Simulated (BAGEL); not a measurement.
**doublet C3H2FP+ at 3 levels**

Aim: a comparison of 3 runs (ROHF/6-31G*, UHF/6-31G*, ROHF/def2-SVP) of doublet C3H2FP+. 

The results are computed with BAGEL 1.2.2.

## Step 1: The molecule

C3H2FP+ has 7 atoms, charge +1, and is taken as a doublet. As SMILES of the parent species, `C#C/P=C/F`. Geometry: relaxed at GFN2-xTB. That shape belongs to the parent species and isn't relaxed for this state.

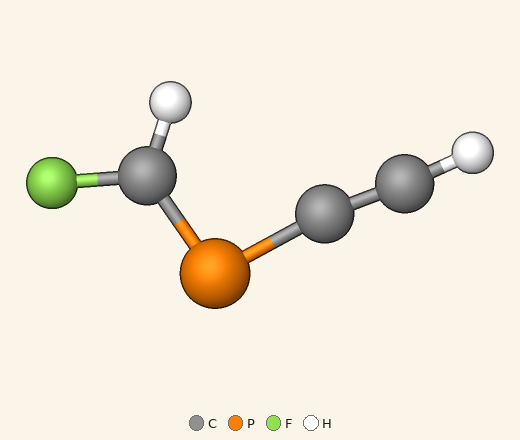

The structure, seen from a chosen angle (carbon grey, phosphorus orange, fluorine green, hydrogen white).

## Step 2: A single-point energy at ROHF/6-31G(d) (density fitting with qzvpp-jkfit, spherical functions) (run 1)

Input file hf.json:

```json
{ "bagel": [

{
  "title": "molecule",
  "basis": "6-31gs.json",
  "df_basis": "qzvpp-jkfit",
  "angstrom": "true",
  "geometry": [
    { "atom": "C", "xyz": [      -0.552840,      -0.761310,       1.885200 ] },
    { "atom": "C", "xyz": [      -0.526140,      -0.029430,       0.930460 ] },
    { "atom": "P", "xyz": [      -0.664840,       1.162450,      -0.354740 ] },
    { "atom": "C", "xyz": [       0.467130,       0.466980,      -1.378570 ] },
    { "atom": "F", "xyz": [       0.754050,       1.029600,      -2.564440 ] },
    { "atom": "H", "xyz": [      -0.523740,      -1.436650,       2.690400 ] },
    { "atom": "H", "xyz": [       1.046380,      -0.431640,      -1.208310 ] }
  ]
},

{ "title": "rohf", "charge": 1, "nopen": 1 },

{ "title": "print", "file": "orbitals.molden", "orbitals": "true" }

]}
```

The basis set 6-31G* is read from a file made from the Basis Set Exchange's data (not shown).

On the command line:

```sh
$ BAGEL_NUM_THREADS=1 BAGEL hf.json > hf.out
```

What it wrote:

```text
* using 1 threads per process

  ===============================================================
  ===============================================================

  *** Geometry ***

[... 23 lines left out ...]
      * DIIS with orbital gradients will be used.

  === ROHF iteration (6-31gs.json) ===
      0       -554.32620572          0.03688499           0.12
      1       -554.42594960          0.02510096           0.12
      2       -554.45873249          0.01792575           0.12
[... 20 lines of this table left out ...]
     23       -554.49376172          0.00000001           0.12
    * SCF iteration converged.

    * S^2 (ROHF) is 0.7500

    * Permanent dipole moment:
           (    0.009949,     0.786399,    -0.999103) a.u.

    * METHOD: ROHF                                 3.02

    * METHOD: PRINT                                0.01

  ===============================================================
```

Wall time 3.6 s (1 thread of Arm Neoverse V2, shared host); peak memory 0.11 GiB.

## Step 3: The energy at UHF/6-31G(d) (density fitting with qzvpp-jkfit, spherical functions) (run 2)

Input file input.json:

```json
{ "bagel" : [

{
  "title" : "molecule",
  "basis" : "6-31gs.json",
  "df_basis" : "qzvpp-jkfit",
  "angstrom" : true,
  "geometry" : [
    { "atom" : "C", "xyz" : [      -0.552840,      -0.761310,       1.885200 ] },
    { "atom" : "C", "xyz" : [      -0.526140,      -0.029430,       0.930460 ] },
    { "atom" : "P", "xyz" : [      -0.664840,       1.162450,      -0.354740 ] },
    { "atom" : "C", "xyz" : [       0.467130,       0.466980,      -1.378570 ] },
    { "atom" : "F", "xyz" : [       0.754050,       1.029600,      -2.564440 ] },
    { "atom" : "H", "xyz" : [      -0.523740,      -1.436650,       2.690400 ] },
    { "atom" : "H", "xyz" : [       1.046380,      -0.431640,      -1.208310 ] }
  ]
},

{ "title" : "uhf", "charge" : 1, "nopen" : 1 },

{ "title" : "print", "file" : "orbitals.molden", "orbitals" : true }

]}
```

The basis set 6-31G* is read from a file made from the Basis Set Exchange's data (not shown).

On the command line:

```sh
$ BAGEL_NUM_THREADS=1 BAGEL input.json > input.out
```

What it wrote:

```text
* using 1 threads per process

  ===============================================================
  ===============================================================

  *** Geometry ***

[... 23 lines left out ...]
      * DIIS with orbital gradients will be used.

  === UHF iteration (6-31gs.json) ===
      0       -554.32620572          0.03688499           0.12
      1       -554.43309256          0.02474953           0.12
      2       -554.46807854          0.01718176           0.12
[... 32 lines of this table left out ...]
     35       -554.50093133          0.00000001           0.12
    * SCF iteration converged.

    * S^2 (UHF) is 0.8927

    * Permanent dipole moment:
           (    0.010612,     0.876162,    -1.114424) a.u.

    * METHOD: UHF                                  4.41

    * METHOD: PRINT                                0.01

  ===============================================================
```

Run time: 4.8 s. Hardware: 1 thread of Arm Neoverse V2, shared host; peak memory 0.11 GiB.

## Step 4: A single-point energy at ROHF/def2-SVP (density fitting with qzvpp-jkfit) (run 3)

Input file hf.json:

```json
{ "bagel" : [

{
  "title" : "molecule",
  "basis" : "svp",
  "df_basis" : "qzvpp-jkfit",
  "angstrom" : true,
  "geometry" : [
    { "atom" : "C", "xyz" : [   -0.552840,   -0.761310,    1.885200 ] },
    { "atom" : "C", "xyz" : [   -0.526140,   -0.029430,    0.930460 ] },
    { "atom" : "P", "xyz" : [   -0.664840,    1.162450,   -0.354740 ] },
    { "atom" : "C", "xyz" : [    0.467130,    0.466980,   -1.378570 ] },
    { "atom" : "F", "xyz" : [    0.754050,    1.029600,   -2.564440 ] },
    { "atom" : "H", "xyz" : [   -0.523740,   -1.436650,    2.690400 ] },
    { "atom" : "H", "xyz" : [    1.046380,   -0.431640,   -1.208310 ] }
  ]
},
{ "title" : "rohf", "charge" : 1, "nopen" : 1 },
{ "title" : "print", "file" : "orbitals.molden", "orbitals" : true }

]}
```

On the command line:

```sh
$ BAGEL_NUM_THREADS=1 BAGEL hf.json > hf.out
```

What it wrote:

```text
* using 1 threads per process

  ===============================================================
  ===============================================================

  *** Geometry ***

[... 23 lines left out ...]
      * DIIS with orbital gradients will be used.

  === ROHF iteration (svp) ===
      0       -554.01291576          0.03796367           0.13
      1       -554.13531663          0.02804633           0.13
      2       -554.18013136          0.02046478           0.13
[... 20 lines of this table left out ...]
     23       -554.23274145          0.00000001           0.14
    * SCF iteration converged.

    * S^2 (ROHF) is 0.7500

    * Permanent dipole moment:
           (    0.032614,     0.797379,    -1.048992) a.u.

    * METHOD: ROHF                                 3.28

    * METHOD: PRINT                                0.01

  ===============================================================
```

It took 3.9 s on 1 thread of Arm Neoverse V2, shared host; peak memory 0.12 GiB.

## Step 5: The series

```
run                                                                level  energy (Eh)   ⟨S²⟩  wall time
  1  ROHF/6-31G* (density fitting with qzvpp-jkfit, spherical functions)  -554.493762  0.750      3.6 s
  2   UHF/6-31G* (density fitting with qzvpp-jkfit, spherical functions)  -554.500931  0.893      4.8 s
  3                     ROHF/def2-SVP (density fitting with qzvpp-jkfit)  -554.232741  0.750      3.9 s
```

## Step 6: Outcome

| quantity | value |
| --- | --- |
| run 3: total energy | -554.23274 Eh |
| run 3: ⟨S²⟩ | 0.750 |

In words: Spin contamination of the reference: run 2 ⟨S²⟩ = 0.89. All runs together took 12 s, the longest 4.8 s.
